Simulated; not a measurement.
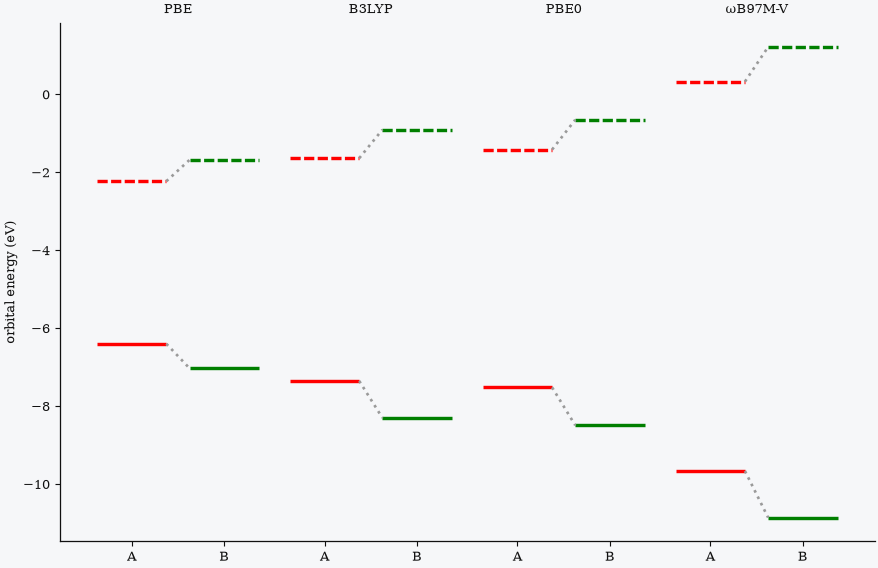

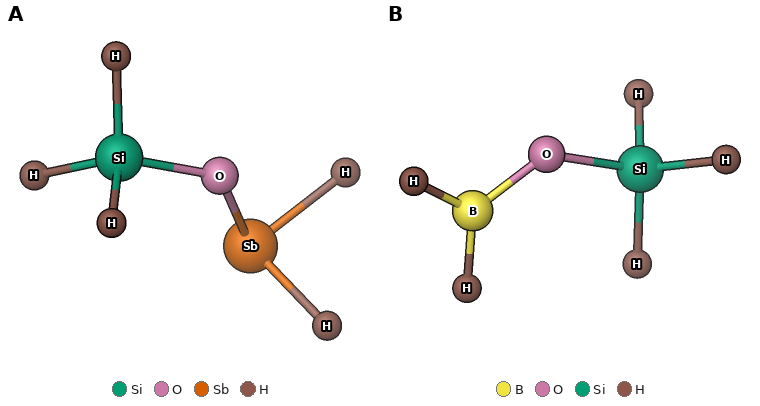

One change: A, SiSbH₅O (SMILES [SiH3][O][SbH2]), becomes B, BSiH₅O (SMILES BO[SiH3]). SbH₂ on O is replaced by BH₂. HOMO (solid) and LUMO (dashed) computed in def2-TZVPP at PBE0-D4/def2-TZVP geometries, both minima by their frequencies, gas phase. Empty levels above zero depend strongly on the basis.

Q: What does the change do to HOMO and LUMO?

A: PBE: the HOMO falls by 0.63 eV, the LUMO rises by 0.55 eV, and the separation goes from 4.17 to 5.35 eV. B3LYP: the HOMO falls by 0.95 eV, the LUMO rises by 0.73 eV, and the separation goes from 5.72 to 7.39 eV. PBE0: the HOMO falls by 0.97 eV, the LUMO rises by 0.77 eV, and the separation goes from 6.10 to 7.84 eV. ωB97M-V: the HOMO falls by 1.19 eV, the LUMO rises by 0.89 eV, and the separation goes from 9.99 to 12.08 eV.

Q: Do the functionals agree on the effect?

A: They agree on the direction for both levels; the HOMO shift lies between −1.19 and −0.63 eV and the LUMO shift between 0.55 and 0.89 eV, while the separations themselves differ by up to 6.7 eV between functionals.

Known limits of this run: core potentials past krypton; spin-orbit coupling is left out, and with Sb it can shift these values.
